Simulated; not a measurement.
# Anchor groups on oligofuran 2 between Au (111), adatom

How much does the anchor group change the conductance?

Set-up. Plane waves with PAW datasets, PBE, no spin-orbit coupling. The bridge and the tips are relaxed, the rest of the electrodes held; T(E) comes from matching to semi-infinite leads, and G is the program's own average at 300 K. Faces are 3×3 cells of 74 metal atoms in all. The error column is the largest term of the program's estimate.

The runs side by side:

| ends | G (G₀) | error term of G (%) | angle between ring planes (°) |
| --- | --- | --- | --- |
| methyl sulfide ends | 0.028 | 64 | 0 |
| direct metal-carbon ends | 0.37 | 46 | 0 |
| thiolate ends | 0.70 | 47 | 12 |

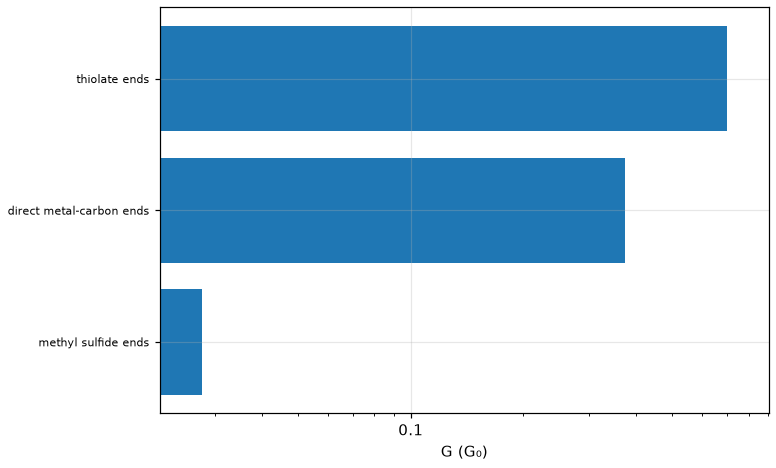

Conductance, on a logarithmic axis.

**Answer.** The conductance runs from 0.028 G₀ (methyl sulfide ends) to 0.70 G₀ (thiolate ends), a factor of 25.

What the numbers leave out: One built geometry a row, whose anchor torsions and contact lengths can move G severalfold; rows with an error term over 50 % are rough, and junctions over 400 %, saturated chains with a gauche kink, phenylene ethynylenes twisted by over 30°, acetylide ends, chain electrodes and runs without the program's own G are left out. Semilocal functionals put frontier levels too near the Fermi level, so values are too high as a rule, most of all where a resonance reaches the Fermi level. No row is spin-polarised. Runs on some systems are kept out of this data set and are not in the table, so it may lack members of the series.

Wall times in the study that this comes from, which may hold more runs than are used here (SCF, transmission and DOS, PBE, k-mesh 4×4×1, cutoff 420 eV), all on 1 × NVIDIA GB200 (shared by up to 2 runs) with 16 threads of Arm Neoverse V2, shared host:

| formula | atoms | wall time |
| --- | --- | --- |
| H5Au37C5SO | 98 | 3.5 min |
| H2Au37C4O | 88 | 3.2 min |
| H2Au37C4SO | 90 | 3.9 min |
